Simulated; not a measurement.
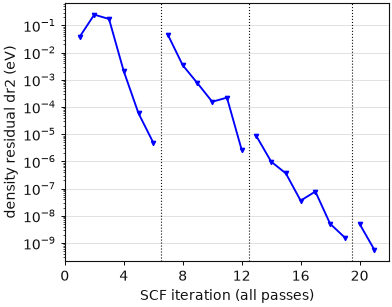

Plot: SCF iterations of a calculation: density residual dr2. TePdSe (slab, 3 atoms in the cell); DFT, HSE06, plane waves, PAW; cutoff 420 eV, 6×6×1 k-mesh, fixed occupations. The run starts with a semilocal functional; after that each stretch between dotted lines is one SCF of the hybrid functional between two exact rebuilds of the exchange operator by the outer loop. The starting density is a sum of atomic densities corrected by a trained network. The program stopped passes 1 and 2 early, since the exchange operator was about to change.

It did not finish: the time limit cut it off after 21 iterations in all. There are 4 passes, of 6, 6, 7 and 2 iterations. The residual starts near 0.04 and ends near 6 × 10⁻¹⁰ eV.

Cost: the HSE06 single point behind this (3 atoms in its input) was stopped at its time limit after 2.7 min of wall time on 4 threads of Arm Neoverse N1, with a peak memory of 3.9 GiB. The host was shared, and the program was a development build.
